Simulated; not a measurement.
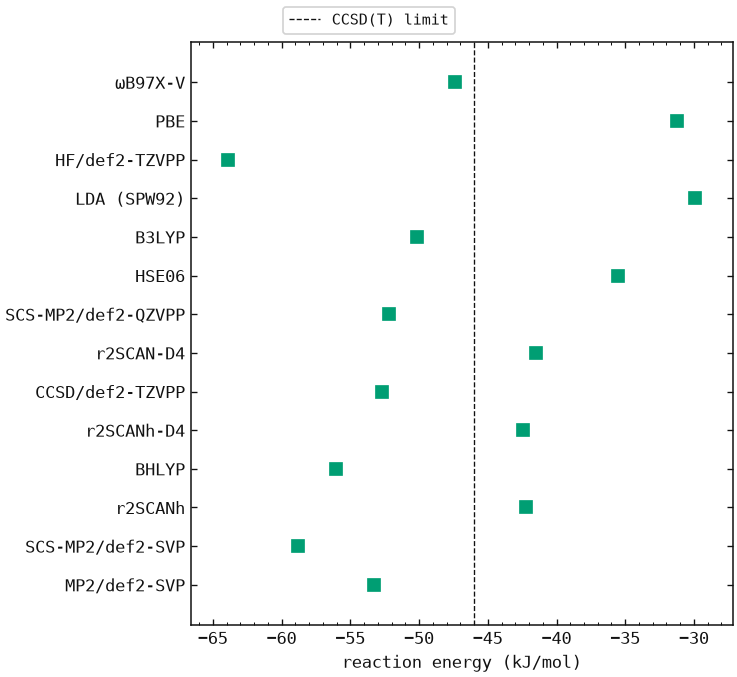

Electronic reaction energy of CH₆AlNS (NC[S][AlH2]) + Si₂H₆O₂ (O[SiH](O)[SiH3]) → AlSi₂H₇O₂ (O[SiH]([SiH3])[O][AlH2]) + CH₅NS (NCS) (SMILES in brackets) at several levels (functionals in def2-TZVPP unless a basis is named), isolated molecules at PBE0-D4 triple-zeta geometries, minima by their frequencies, no zero-point or thermal terms. The line is frozen-core CCSD(T) at the basis limit (MP2 extrapolated from triple and quadruple zeta, plus CCSD(T) less MP2 in a smaller set). No dispersion term is added to PBE, B3LYP, HSE06, BHLYP and r2SCANh. The distance of SCS-MP2/def2-QZVPP, CCSD/def2-TZVPP, SCS-MP2/def2-SVP and MP2/def2-SVP to the limit includes basis error.

> What do zero-point energy and temperature add?

Zero-point change −6.9 kJ/mol; at 298.15 K and 1 bar the CCSD(T) limit plus thermal terms gives an enthalpy of reaction of −51.3 and a free energy of −58.8 kJ/mol (harmonic PBE0-D4 modes, ideal gas).

> Which level comes closest to the line (CCSD(T) limit), and which misses most?

Closest ωB97X-V (−47.4 kJ/mol), against −46.0 kJ/mol; farthest HF/def2-TZVPP (−63.9 kJ/mol).

Note: one conformer of each flexible molecule.
